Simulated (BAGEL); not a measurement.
# A workflow on NH3 (ammonia)

Aim: a single-point energy (HF/def2-SVP), then the energy (NEVPT2(2,2)/def2-SVP), then a single-point energy (CASPT2(2,2)/def2-SVP) of NH3 (ammonia). 

Program for the calculation: BAGEL 1.2.2.

### Step 1. The molecule

The species is NH3 (4 atoms), meant as a singlet with charge 0. SMILES: `N`. The N1–H3 distance was set to 1.620 Å, away from the relaxed value. At this shape a bond of the SMILES string is far longer than usual.

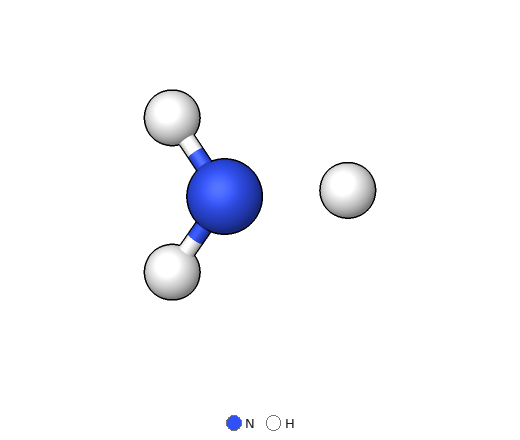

Viewed from a chosen angle; nitrogen blue, hydrogen white.

### Step 2. A single-point energy at HF/def2-SVP (density fitting with svp-jkfit) (run 1)

Contents of input.json:

```json
{ "bagel": [

{
  "title": "molecule",
  "basis": "svp",
  "df_basis": "svp-jkfit",
  "angstrom": "false",
  "geometry": [
    { "atom": "N", "xyz": [     0.79485849,     1.09662508,     0.47022244 ] },
    { "atom": "H", "xyz": [     1.85382322,     0.05483796,     1.67634014 ] },
    { "atom": "H", "xyz": [    -1.67709414,    -0.57058391,    -0.22470733 ] },
    { "atom": "H", "xyz": [     1.80932017,     1.29468727,    -1.14006988 ] }
  ]
},

{ "title": "hf" },

{ "title": "print", "file": "orbitals.molden", "orbitals": "true" }

]}
```

Command:

```
BAGEL_NUM_THREADS=1 BAGEL input.json > input.out
```

Standard output:

```text
* using 1 threads per process

  ===============================================================
  ===============================================================

  *** Geometry ***

  { "atom" : "N", "xyz" : [      0.794858,      1.096625,      0.470222 ] },
  { "atom" : "H", "xyz" : [      1.853823,      0.054838,      1.676340 ] },
  { "atom" : "H", "xyz" : [     -1.677094,     -0.570584,     -0.224707 ] },
  { "atom" : "H", "xyz" : [      1.809320,      1.294687,     -1.140070 ] },

  Number of auxiliary basis functions:      131

  Since a DF basis is specified, we compute 2- and 3-index integrals:
    o Being stored without compression. Storage requirement is 0.001 GB

  Number of basis functions:       29
  Number of electrons      :       10

    * METHOD: MOLECULE                             0.02

  *** RHF ***

  === Nuclear Repulsion ===
    10.4206318055

      * DIIS with orbital gradients will be used.

  === RHF iteration (svp) ===
      0        -55.88056112          0.04760566           0.00
      1        -55.96583530          0.03371435           0.00
      2        -56.02589724          0.00321362           0.00
      3        -56.02725868          0.00064388           0.00
      4        -56.02733101          0.00021274           0.00
      5        -56.02733934          0.00002899           0.00
      6        -56.02733947          0.00000778           0.00
      7        -56.02733949          0.00000256           0.00
      8        -56.02733949          0.00000113           0.00
      9        -56.02733949          0.00000050           0.00
     10        -56.02733949          0.00000019           0.00
     11        -56.02733949          0.00000004           0.00
     12        -56.02733949          0.00000001           0.00
    * SCF iteration converged.

    * Permanent dipole moment:
           (   -0.333558,     0.549226,     0.247056) a.u.

    * METHOD: HF                                   0.03

    * METHOD: PRINT                                0.00

  ===============================================================
```

It took 0.18 s on 1 thread of Arm Neoverse V2, shared host.

### Step 3. The energy at NEVPT2(2,2)/def2-SVP (density fitting with svp-jkfit) (run 2)

Contents of input.json:

```json
{ "bagel" : [

{
  "title" : "molecule",
  "basis" : "svp",
  "df_basis" : "svp-jkfit",
  "angstrom" : false,
  "geometry" : [
    { "atom" : "N", "xyz" : [  0.79485849,  1.09662508,  0.47022244 ] },
    { "atom" : "H", "xyz" : [  1.85382322,  0.05483796,  1.67634014 ] },
    { "atom" : "H", "xyz" : [ -1.67709414, -0.57058391, -0.22470733 ] },
    { "atom" : "H", "xyz" : [  1.80932017,  1.29468727, -1.14006988 ] }
  ]
},
{
  "title" : "hf"
},
{
  "title" : "casscf",
  "nstate" : 1,
  "nact" : 2,
  "nclosed" : 4,
  "active" : [4, 6],
  "maxiter" : 200,
  "natocc" : true
},
{
  "title" : "nevpt2",
  "nstate" : 1,
  "nact" : 2,
  "nclosed" : 4,
  "active" : [4, 6],
  "maxiter" : 200,
  "natocc" : true,
  "ncore" : 1
},
{
  "title" : "print",
  "file" : "orbitals.molden",
  "orbitals" : true
}

]}
```

Command:

```
BAGEL_NUM_THREADS=1 BAGEL input.json > input.out
```

Standard output:

```text
* using 1 threads per process

  ===============================================================
  ===============================================================

  *** Geometry ***

  { "atom" : "N", "xyz" : [      0.794858,      1.096625,      0.470222 ] },
  { "atom" : "H", "xyz" : [      1.853823,      0.054838,      1.676340 ] },
  { "atom" : "H", "xyz" : [     -1.677094,     -0.570584,     -0.224707 ] },
  { "atom" : "H", "xyz" : [      1.809320,      1.294687,     -1.140070 ] },

  Number of auxiliary basis functions:      131

  Since a DF basis is specified, we compute 2- and 3-index integrals:
    o Being stored without compression. Storage requirement is 0.001 GB

  Number of basis functions:       29
  Number of electrons      :       10

    * METHOD: MOLECULE                             0.02

  *** RHF ***

  === Nuclear Repulsion ===
    10.4206318055

      * DIIS with orbital gradients will be used.

  === RHF iteration (svp) ===
      0        -55.88056112          0.04760566           0.00
      1        -55.96583530          0.03371435           0.00
      2        -56.02589724          0.00321362           0.00
      3        -56.02725868          0.00064388           0.00
      4        -56.02733101          0.00021274           0.00
      5        -56.02733934          0.00002899           0.00
      6        -56.02733947          0.00000778           0.00
      7        -56.02733949          0.00000256           0.00
      8        -56.02733949          0.00000113           0.00
      9        -56.02733949          0.00000050           0.00
     10        -56.02733949          0.00000019           0.00
     11        -56.02733949          0.00000004           0.00
     12        -56.02733949          0.00000001           0.00
    * SCF iteration converged.

    * Permanent dipole moment:
           (   -0.333558,     0.549226,     0.247056) a.u.

    * METHOD: HF                                   0.03

  ---------------------------
      CASSCF calculation
  ---------------------------

    ==== Active orbitals : =====
         Orbital 4
         Orbital 6
    ============================

    * nstate   :      1
    * nclosed  :      4
    * nact     :      2
    * nvirt    :     23
  === CASSCF iteration (svp) ===

    * Using the second-order algorithm

      0  0       -56.03323200     4.06e-03      0.00

      1  0       -56.05985591     7.34e-03      0.01

      2  0       -56.07505480     3.98e-03      0.01

      3  0       -56.07615202     1.02e-03      0.01

      4  0       -56.07620892     3.16e-04      0.01

      5  0       -56.07621241     9.86e-05      0.01

      6  0       -56.07621269     3.04e-05      0.01

      7  0       -56.07621271     9.23e-06      0.01

      8  0       -56.07621272     2.78e-06      0.01

      9  0       -56.07621272     8.36e-07      0.01

     10  0       -56.07621272     2.50e-07      0.01

     11  0       -56.07621272     7.50e-08      0.01

     12  0       -56.07621272     2.25e-08      0.01

     13  0       -56.07621272     6.63e-09      0.01

    * Second-order optimization converged. *

     guess   0:   closed 1.                   open ..

  === FCI iteration ===

      0  0       -56.02485948     9.26e-02      0.00
      1  0       -56.07609118     4.01e-03      0.00
      2  0 *     -56.07621272     7.12e-16      0.00

     * ci vector, state   0, <S^2> = 0.0000
       2.     0.9636185937
       .2    -0.2672811365

    * METHOD: CASSCF                               0.11

    * freezing 1 orbital

  === DF-NEVPT2 calculation ===

    * 3-index integral transformation done
    * assembly done

      NEVPT2 correlation energy:   -0.1599991712      0.01

          (+0)     -0.1007121039
          (+0)'    -0.0197320370
          (+1)     -0.0066893950
          (+1)'    -0.0000000000
          (+2)     -0.0005181635
          (-1)     -0.0286823336
          (-1)'     0.0000000000
          (-2)     -0.0036651382

      NEVPT2 total energy:        -56.2362118865

    * METHOD: NEVPT2                               0.01

    * METHOD: PRINT                                0.00

  ===============================================================
```

Wall time 0.3 s (1 thread of Arm Neoverse V2, shared host).

### Step 4. A single-point energy at CASPT2(2,2)/def2-SVP (density fitting with svp-jkfit) (run 3)

Contents of calc.json:

```json
{ "bagel" : [

{
  "title" : "molecule",
  "basis" : "svp",
  "df_basis" : "svp-jkfit",
  "angstrom" : false,
  "geometry" : [
    { "atom" : "N", "xyz" : [  0.79485849,  1.09662508,  0.47022244 ] },
    { "atom" : "H", "xyz" : [  1.85382322,  0.05483796,  1.67634014 ] },
    { "atom" : "H", "xyz" : [ -1.67709414, -0.57058391, -0.22470733 ] },
    { "atom" : "H", "xyz" : [  1.80932017,  1.29468727, -1.14006988 ] }
  ]
},
{
  "title" : "hf"
},
{
  "title" : "casscf",
  "nstate" : 1,
  "nact" : 2,
  "nclosed" : 4,
  "active" : [4, 6],
  "maxiter" : 200,
  "natocc" : true
},
{
  "title" : "print",
  "file" : "orbitals.molden",
  "orbitals" : true
},
{
  "title" : "smith",
  "method" : "caspt2",
  "ms" : true,
  "xms" : true,
  "sssr" : true,
  "shift" : 0.2,
  "shift_imag" : true,
  "ncore" : 1
}

]}
```

Command:

```
BAGEL_NUM_THREADS=1 BAGEL calc.json > calc.out
```

Standard output:

```text
* using 1 threads per process

  ===============================================================
  ===============================================================

  *** Geometry ***

  { "atom" : "N", "xyz" : [      0.794858,      1.096625,      0.470222 ] },
  { "atom" : "H", "xyz" : [      1.853823,      0.054838,      1.676340 ] },
  { "atom" : "H", "xyz" : [     -1.677094,     -0.570584,     -0.224707 ] },
  { "atom" : "H", "xyz" : [      1.809320,      1.294687,     -1.140070 ] },

  Number of auxiliary basis functions:      131

  Since a DF basis is specified, we compute 2- and 3-index integrals:
    o Being stored without compression. Storage requirement is 0.001 GB

  Number of basis functions:       29
  Number of electrons      :       10

    * METHOD: MOLECULE                             0.02

  *** RHF ***

  === Nuclear Repulsion ===
    10.4206318055

      * DIIS with orbital gradients will be used.

[... 6 lines left out ...]
    * SCF iteration converged.
[... 1 line left out ...]
    * Permanent dipole moment:
[... 27 lines left out ...]
    * Second-order optimization converged. *
[... 9 lines left out ...]
     * ci vector, state   0, <S^2> = 0.0000
[... 16 lines left out ...]
    * Zeroth order energy : state  0       -0.7674554317
[... 3 lines left out ...]
      -------------------------------------------  CASPT2 iteration  ---------------------------------------------------
       #      aibj      arbs      arbi      airj      risj      airs      arst      rist         Etot      error   time
      ------------------------------------------------------------------------------------------------------------------

       0  -0.10058  -0.00441  -0.02939  -0.00692  -0.00070  -0.01850  -0.00000  -0.00000   -0.1605077  0.0026214   0.01
       1  -0.10062  -0.00443  -0.02945  -0.00696  -0.00073  -0.01869  -0.00000  -0.00000   -0.1608832  0.0003415   0.01
       2  -0.10062  -0.00443  -0.02944  -0.00696  -0.00073  -0.01870  -0.00000  -0.00000   -0.1608908  0.0000709   0.01
       3  -0.10062  -0.00443  -0.02944  -0.00696  -0.00074  -0.01870  -0.00000  -0.00000   -0.1608911  0.0000133   0.01
       4  -0.10062  -0.00443  -0.02944  -0.00696  -0.00074  -0.01870   0.00000  -0.00000   -0.1608911  0.0000021   0.01
       5  -0.10062  -0.00443  -0.02944  -0.00696  -0.00074  -0.01870   0.00000  -0.00000   -0.1608911  0.0000003   0.01

      ------------------------------------------------------------------------------------------------------------------

    * CASPT2 energy : state  0      -56.2378021223
        w/o shift correction        -56.2371038520
        reference weight              0.9532648374

    * METHOD: SMITH                                0.05

  ===============================================================
```

Run time: 0.32 s. Hardware: 1 thread of Arm Neoverse V2, shared host.

### Step 5. Outcome

| quantity | value |
| --- | --- |
| run 1, HF/def2-SVP: total energy | -56.02734 Eh |
| run 1, HF/def2-SVP: dipole moment | 1.75 D |
| run 1, HF/def2-SVP: HOMO energy | -11.12 eV |
| run 1, HF/def2-SVP: LUMO energy | 2.62 eV |
| run 1, HF/def2-SVP: HOMO–LUMO gap | 13.75 eV |
| run 2, NEVPT2(2,2)/def2-SVP: total energy | -56.23621 Eh |
| run 3, CASPT2(2,2)/def2-SVP: total energy | -56.23780 Eh |
